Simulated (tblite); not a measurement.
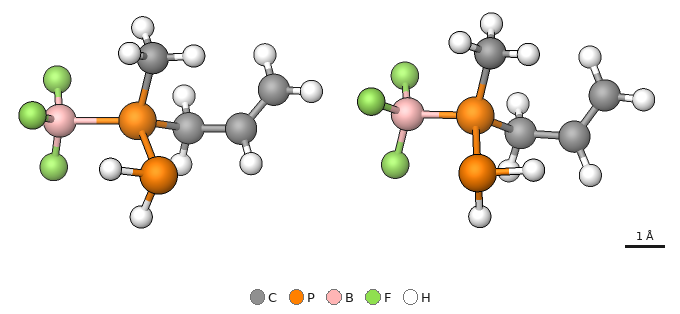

Two geometries of C4H10BF3P2, drawn at one scale. One is the start of a relaxation, the other its converged end. The picture is a ball-and-stick view, seen face on.

These are results of GFN2-xTB geometry optimisation, gas phase in tblite, not measurements. 

Question: Which one is relaxed?

Answer: The left one is the relaxed one. After 205 geometry steps the energy has fallen by 18.7 kcal/mol. The atom that moves furthest after the best rigid fit is an H atom (2.08 Å). By element the largest moves are H 2.08 Å, P 0.55 Å, F 0.36 Å, C 0.32 Å, B 0.27 Å. Some distances before and after: B–P 1.894 → 2.138 Å, B–F 1.460 → 1.350 Å, H–P 1.457 → 1.397 Å, C–P 1.799 → 1.834 Å. Bond angles that change, for instance: P–P–B 108.5° → 118.6°, C–P–C 111.3° → 102.9°, C–P–B 108.5° → 116.0°. Groups turn about P–P by about 120°, C–C by about 25°.

Timing: the GFN2-xTB geometry optimisation behind this (20 atoms in its input) took 2 s of wall time on one thread of Arm Neoverse V1, with a peak memory of 0.18 GiB. The host was shared with other jobs, which can slow a run.
